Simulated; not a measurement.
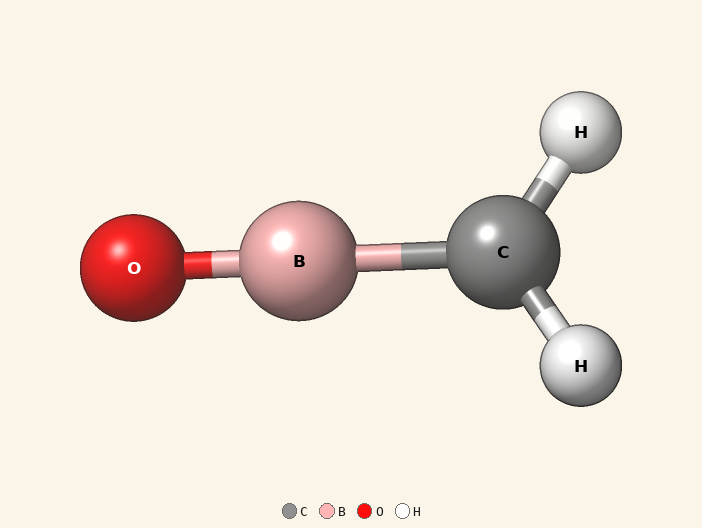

The species is neutral and a spin doublet. The computed structure is the end point of a PBE0-D4/def2-TZVP optimisation. No frequency run is at hand to confirm it as a minimum. Method: UKS PBE0-D4/def2-TZVPP.

### Give the HOMO energy (Kohn–Sham orbital) at this level.

−8.17 eV.

### Give the ⟨S²⟩ of the determinant at this level.

0.757.

The PBE0-D4/def2-TZVPP run behind this (5 atoms in its input) needed 1.4 s (wall time) on 2 threads of Arm Neoverse V2. The host was shared, and the program was a development build.
